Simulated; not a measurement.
Input file:

```
crystal:
  lattice:
    - [3.4620325251, 0.0, 0.0]
    - [-1.7310162626, 2.9982081155, 0.0]
    - [0.0, 0.0, 11.310162353]
  atoms:
    - { symbol: Lu, position: [0.3333333333, 0.6666666667, 0.6744251333] }
    - { symbol: Lu, position: [0.6666666667, 0.3333333333, 0.3255748667] }
    - { symbol: Si, position: [0.0, 0.0, 0.5] }
    - { symbol: Si, position: [0.3333333333, 0.6666666667, 0.1298938276] }
    - { symbol: Si, position: [0.6666666667, 0.3333333333, 0.8701061724] }
    - { symbol: P, position: [0.0, 0.0, 0.0] }
basis:
  ecutwfc: 420
kpoints:
  mp_grid: { grid: [12, 12, 4] }
  band_path:
    path:
      - [[0.0, 0.0, 0.0], [0.5, 0.0, 0.0], [0.33333333, 0.33333333, 0.0], [0.0, 0.0, 0.0], [0.0, 0.0, 0.5], [0.5, 0.0, 0.5], [0.33333333, 0.33333333, 0.5], [0.0, 0.0, 0.5]]
      - [[0.5, 0.0, 0.5], [0.5, 0.0, 0.0]]
      - [[0.33333333, 0.33333333, 0.5], [0.33333333, 0.33333333, 0.0]]
    npoints: 14
hamiltonian:
  xc: pbe
scf:
  occupations: { method: gaussian, width: 0.1 }
  n_extra_bands: 15
output:
  forces: true
  stress: true
  eigenvalues: true
  populations: true
  dos: { projected: true, de: 0.02, nscf_kmesh: { grid: [15, 15, 5] } }
  bader: true
  write_density: true
  write_potential: true
  elf: true
  volumetric_format: npy
```

Launched as:

```sh
dft run input.yaml --threads 1 --pin off --max-ram 2560MiB --backend cpu --events-out ev --progress --plain --runs-dir out
```

Below, planes, directions and counts refer to the conventional cell (a = 3.46 Å, b = 3.46 Å, c = 11.31 Å, α = 90.00°, β = 90.00°, γ = 120.00°).

Space group P-3m1; a structure generated by program, which may or may not match a known phase; computed without spin polarisation.

The calculation used DFT PBE, scalar-relativistic, plane waves, PAW.

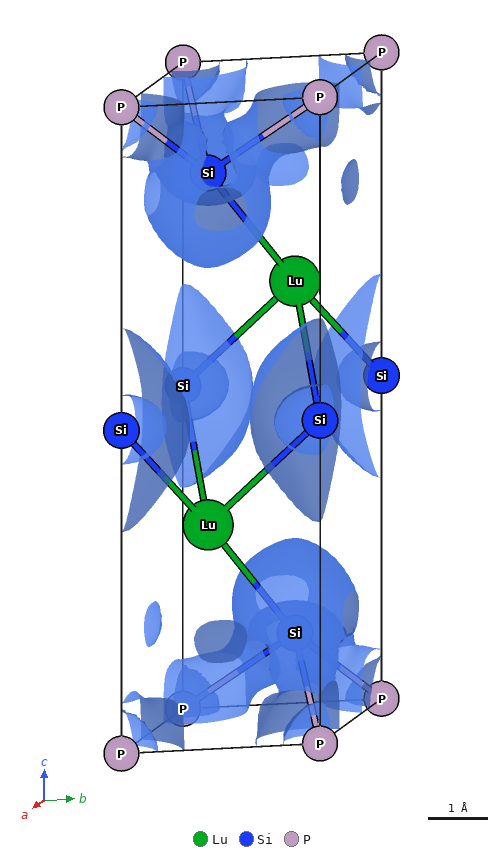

Lu2Si3P. Isosurface of the ELF at 0.65 (blue), seen slightly off an axis. Core shells and regions of very low density are left out. Sticks mark near contacts.

In a PAW calculation such maps are meaningful between the atoms, not at the nuclei.

Identify the bonds, lone pairs and shells in this picture.

Answer. The surface consists of one region wrapped around Si (its valence shell) and sheets that run through the cell in two directions, counted in one cell of 6 atoms. Regions shared between cells count once.

Values along some short contacts:
Si–P (2.48 Å): the ELF peaks at about 0.85 between the atoms. Lu–Si (2.81 Å): the ELF peaks at about 0.80 in the valence shell of Si, 0.9 Å from its nucleus, and is about 0.30 at the midpoint.

How much charge does the calculation move between the atoms?

Answer. Electrons move from Lu towards Si and P. Bader charges: Lu +1.27, Si −1.42 to −0.15 and P −0.83 e.

The PBE single point behind this (6 atoms in its input) took 59 s of wall time on one thread of Intel Xeon 6975P-C (Granite Rapids), with a peak memory of 0.75 GiB. The host was shared with other jobs. The program was a development build.
